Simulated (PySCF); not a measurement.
**C3H8S: NMR shielding calculation**

System: C3H8S (1-propanethiol).
Method: GIAO HSE06/3-21G NMR shielding, non-relativistic, gas phase (PySCF 2.14.0).

The geometry comes from this level: GFN2-xTB. It belongs to a series of runs on one base structure; here: HSE06/3-21G; grid level 3. Figures and captions count atoms from 1; the log counts them from 0 in places.

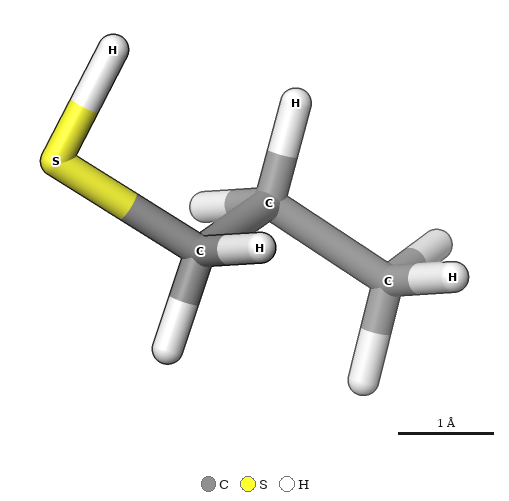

The structure (stick view, seen at a tilt).

**Input file**
```
{"job": {"kind": "nmr", "xc": "HSE06", "basis": "3-21G", "pop": true, "grid": 3}, "charge": 0, "multiplicity": 1}
C     -1.566486    -0.177860    -0.019578
C     -0.089626    -0.543743     0.069791
C      0.791323     0.637959    -0.301112
S      2.570097     0.227043    -0.229023
H     -1.826707     0.124050    -1.031460
H     -1.798114     0.644799     0.653616
H     -2.182438    -1.030393     0.255166
H      0.127395    -1.376885    -0.601909
H      0.145077    -0.865777     1.087779
H      0.616999     1.490799     0.355704
H      0.619857     0.944982    -1.332618
H      2.593822    -0.075661     1.067616
```

The first line tells a small driver script what to run in PySCF; the rest is the geometry in Å.

Run as:
```bash
OMP_NUM_THREADS=1 python <driver script> task.json out
```

**What the program printed**
```
coarse grid: 9848 points
cycle   1  E = -514.4015313444  dE = -1.240e-01  |g| = 2.948e-01  |ddm| = 3.037e+00
cycle   2  E = -514.4033927508  dE = -1.861e-03  |g| = 2.979e-01  |ddm| = 8.120e-01
cycle   3  E = -514.4280830631  dE = -2.469e-02  |g| = 1.936e-02  |ddm| = 3.785e-01
cycle   4  E = -514.4281499549  dE = -6.689e-05  |g| = 1.296e-02  |ddm| = 5.458e-02
cycle   5  E = -514.4281992187  dE = -4.926e-05  |g| = 1.608e-03  |ddm| = 1.972e-02
cycle   6  E = -514.4281997175  dE = -4.987e-07  |g| = 7.875e-04  |ddm| = 2.400e-03
final grid: 139704 points
cycle   7  E = -514.4395426946  dE = -1.705e-05  |g| = 3.917e-03  |ddm| = 1.617e-02
cycle   8  E = -514.4395412002  dE =  1.494e-06  |g| = 4.578e-03  |ddm| = 9.132e-03
cycle   9  E = -514.4395466391  dE = -5.439e-06  |g| = 2.437e-04  |ddm| = 5.566e-03
cycle  10  E = -514.4395466566  dE = -1.747e-08  |g| = 1.037e-04  |ddm| = 5.559e-04
cycle  11  E = -514.4395466593  dE = -2.669e-09  |g| = 1.458e-05  |ddm| = 1.071e-04
cycle  12  E = -514.4395466593  dE = -6.162e-11  |g| = 3.780e-06  |ddm| = 2.702e-05
```

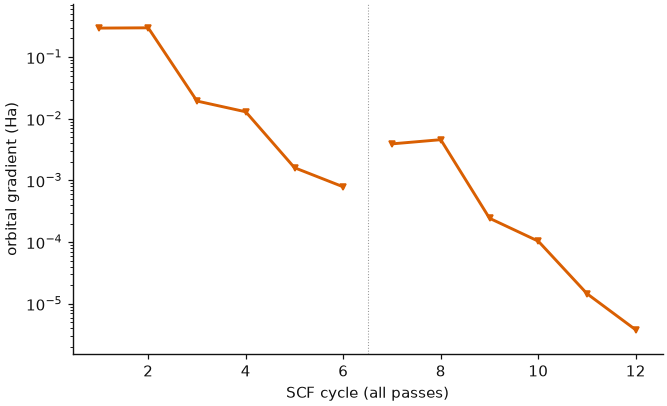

Convergence of the self-consistent field: orbital gradient against the SCF cycle. The dotted line marks the change from a coarse to the final integration grid. The first 6 cycles use a coarse grid, the final grid takes over at cycle 7, and the field converges after 12 cycles in all.

```
converged SCF energy = -514.4395466593

GIAO shielding tensors (ppm)
atom      isotropic    diamagn.    paramagn.     s11        s22        s33       span
  0 C      192.681     245.435     -52.755    182.277    186.884    208.881     26.604
  1 C      178.490     241.302     -62.812    159.705    175.330    200.435     40.730
  2 C      179.982     246.497     -66.515    158.410    181.138    200.398     41.988
  3 S      661.063    1048.330    -387.267    551.298    609.549    822.341    271.042
  4 H       32.095      29.969       2.126     27.718     30.322     38.245     10.527
  5 H       32.132      29.887       2.246     27.849     30.456     38.092     10.242
  6 H       31.878      30.154       1.723     26.973     29.146     39.513     12.540
  7 H       31.226      30.444       0.782     26.260     31.542     35.875      9.615
  8 H       31.862      31.012       0.850     26.497     32.746     36.342      9.845
  9 H       30.632      30.563       0.069     24.090     31.371     36.436     12.345
 10 H       31.157      30.325       0.832     25.360     31.036     37.076     11.717
 11 H       32.349      30.140       2.209     24.938     31.580     40.529     15.591
```

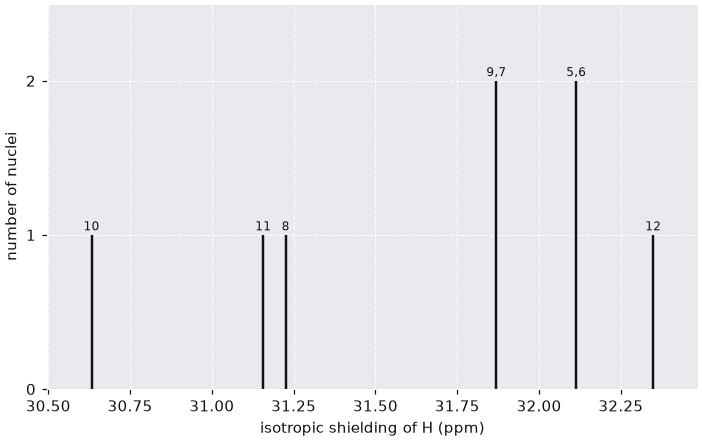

Isotropic shieldings of the hydrogen nuclei in this fixed geometry, labelled by atom number; shielding grows to the right, so chemical shift grows to the left. The least shielded is H10 (30.6 ppm), the most shielded H12 (32.3 ppm).

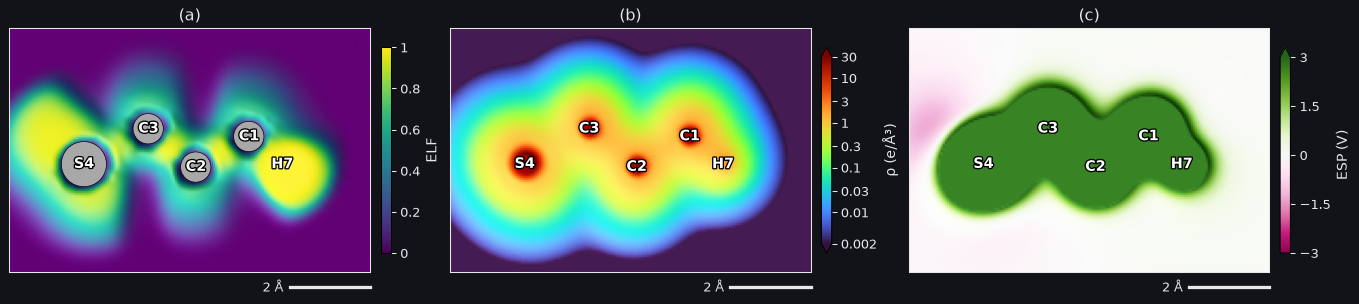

(a) electron localisation function; (b) total electron density; (c) molecular electrostatic potential on the plane of atoms C2, C1 and H7. Grey discs, where drawn, cover atomic cores. Atoms in the plane: C, S and H. C–C (1.52 Å): ρ is about 1.6 e/Å³ halfway; the ELF peaks at about 0.95 between the atoms (a covalent bond). C–S (1.83 Å): ρ at the midpoint is about 1 e/Å³; the ELF peaks at about 0.90 between the atoms (a covalent bond).

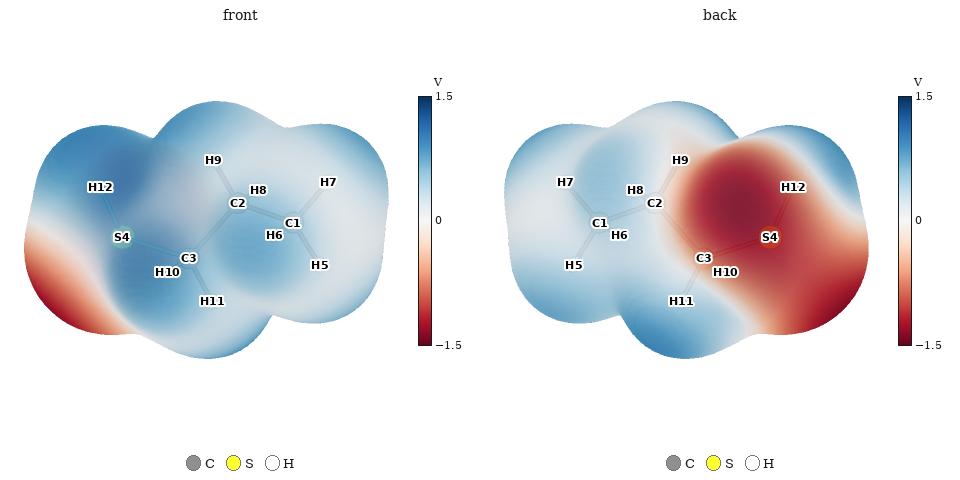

The molecular electrostatic potential painted on the density surface at 0.002 e/bohr³, seen at a tilt and from behind; the colour scale runs from red (negative) to blue (positive). Its dipole moment is 2.22 D.

**Summary**

- outcome: converged
- total energy: −514.439547 hartree
- HOMO: −6.28 eV
- LUMO: 1.12 eV
- dipole moment: 2.22 D
- isotropic shielding, C: 178.5 to 192.7 ppm
- isotropic shielding, S: 661.1 ppm
- isotropic shielding, H: 30.6 to 32.3 ppm
- hardware: 1 CPU thread, shared host
- wall time: 7.4 s
- peak memory: 0.43 GiB

**Remarks**

Settings chosen away from the usual ones: HSE06/3-21G; grid level 3.

Hardware used: one thread of AMD EPYC 9R14. The machine was shared with other jobs.
